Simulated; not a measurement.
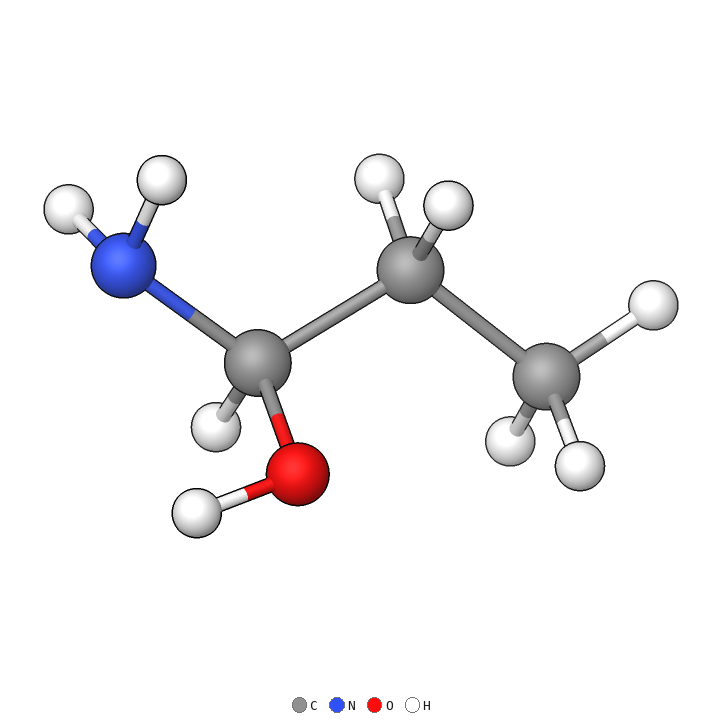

The structure as it stands in the input.

The calculation was set up as follows.

```yaml
crystal:
  periodic: [false, false, false]
  atoms:
    - {symbol: C, position_ang: [-1.019614, 1.523128, -0.075761]}
    - {symbol: C, position_ang: [-0.010787, 0.564755, 0.531134]}
    - {symbol: C, position_ang: [0.115768, -0.742854, -0.230449]}
    - {symbol: N, position_ang: [1.039762, -1.701196, 0.334469]}
    - {symbol: O, position_ang: [0.535761, -0.424775, -1.535721]}
    - {symbol: H, position_ang: [-2.016634, 1.074181, -0.108475]}
    - {symbol: H, position_ang: [-1.089998, 2.444124, 0.507048]}
    - {symbol: H, position_ang: [-0.738289, 1.783954, -1.096717]}
    - {symbol: H, position_ang: [-0.286407, 0.325850, 1.563701]}
    - {symbol: H, position_ang: [0.982517, 1.028052, 0.561978]}
    - {symbol: H, position_ang: [-0.869258, -1.236916, -0.257826]}
    - {symbol: H, position_ang: [0.637752, -2.172774, 1.134153]}
    - {symbol: H, position_ang: [1.891309, -1.239786, 0.635588]}
    - {symbol: H, position_ang: [0.815217, -1.255044, -1.934122]}
basis:
  gaussian: {orbitals: def2-SVP}
hamiltonian: {xc: {name: r2SCAN}}
md: {timestep: 0.5 fs, n_steps: 30, ensemble: nve, temperature: 300, initial_velocities: maxwell_boltzmann, seed: 617}
```

It was started with:

```sh
dft run in.yaml --threads 4 --pin off --events-out ev --progress --plain --max-ram 10444MiB
```

Result (its end):

```
mean field -6785.72465707 eV, -249.3707816181 hartree, gradient 3.3e-5 eV, S^2 0.000000; 1 other end points of the search recorded, 0 dependent functions left out
the calculation of the forces begins
reference -6785.72466746 eV, -249.3707819997 hartree; 21, 21 occupied and 94, 94 virtual orbitals, 1311 factors
md step    30: t =    15.00 fs  T =   183.5 K  F+E_penalty+E_count = -6785.72465707 eV  E_kin = 0.284672 eV  conserved = -6785.43998543 eV  (30 SCF iters)
Total energy: -6785.72466746 eV, -249.3707819997 hartree
Atom 0 at    -1.051520     1.569140    -0.028063 Å, force    -0.447081    -0.100462    -0.188252 eV/Å
Atom 1 at    -0.025252     0.566965     0.498103 Å, force     0.024049    -0.885464     0.146730 eV/Å
Atom 2 at     0.111109    -0.790316    -0.257032 Å, force    -0.787037     0.685117    -0.000572 eV/Å
Atom 3 at     1.047440    -1.699455     0.368773 Å, force    -0.878104    -0.952107     0.511110 eV/Å
Atom 4 at     0.565445    -0.431275    -1.553895 Å, force    -0.033810    -0.252791     0.274557 eV/Å
Atom 5 at    -2.122932     1.246536    -0.050370 Å, force     0.583979    -0.345744     0.266478 eV/Å
Atom 6 at    -1.066721     2.522006     0.529232 Å, force     0.278454    -0.091500    -0.012473 eV/Å
Atom 7 at    -0.812802     1.779633    -1.078745 Å, force     0.114162     0.182176    -0.080997 eV/Å
Atom 8 at    -0.096639     0.310176     1.571476 Å, force    -0.558772     0.141736    -0.001918 eV/Å
Atom 9 at     0.992392     0.967107     0.426456 Å, force     0.221326     0.474965    -0.186969 eV/Å
Atom 10 at    -0.913458    -1.301225    -0.317811 Å, force     0.911043     0.275146     0.146412 eV/Å
Atom 11 at     0.611916    -2.233799     1.167807 Å, force     0.701635     0.885622    -1.044859 eV/Å
Atom 12 at     1.891665    -1.217886     0.677743 Å, force    -0.077161     0.040340     0.156048 eV/Å
Atom 13 at     0.873011    -1.250990    -1.966707 Å, force    -0.052683    -0.057036     0.014707 eV/Å
Dipole moment:     0.015438    -0.191752     0.296072 e Å
```

Self-consistency was reached.

Timing: the run behind this (14 atoms in its input) took 64 s on 4 threads of Arm Neoverse V1. The host was shared, and the program was a development build.
